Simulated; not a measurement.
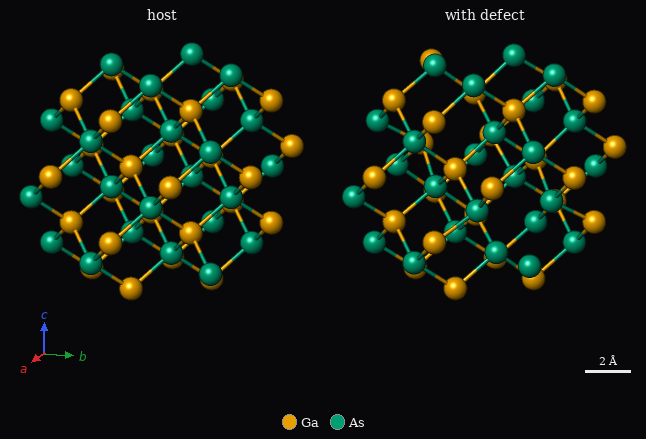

Left: perfect GaAs. Right: the same region with a pair of point defects, after relaxing the atoms in a supercell of 64 sites. Style: ball-and-stick. Shown: the atoms within 6.4 Å of one point, slightly off an axis.

These are results of DFT, PBEsol, PAW, plane waves, not measurements. (plane-wave cutoff 420 eV; k-point mesh 1 × 1 × 1; mesh shifted by (0.25, 0.25, 0.25); collinear spin) Fermi-Dirac smearing of 0.01 eV. The axes drawn are those of the host's conventional cell.

Q: What kind of defect was made?

A: A gallium atom is taken out (a vacancy) and an arsenic atom is taken out (a vacancy), the two sites 7.4 Å apart.

The charge state of the cell is 0.

Q: How does the lattice respond?

A: Around the empty Ga site the host had 4 As at 2.45 Å; after relaxation the nearest atoms are 4 As at 1.97 to 2.24 Å. Around the empty As site the host had 4 Ga at 2.45 Å; after relaxation the nearest atoms are 3 Ga at 2.14 to 2.35 Å. Of the host's atoms, a gallium atom moves furthest from its site, by 0.49 Å. The cell's net moment is 2.00 μB.

Timing: the PBEsol relaxation behind this (62 atoms in its input) needed 9.2 s on one NVIDIA GB200 GPU, with 8 threads of Arm Neoverse V2. The command was `dft run in.yaml --threads 8 --pin off --max-ram 118750MiB --runs-dir r --events-out ev --progress --plain --backend cuda --devices 0, --max-vram 170GiB`. The machine was shared, and the program was a development build.
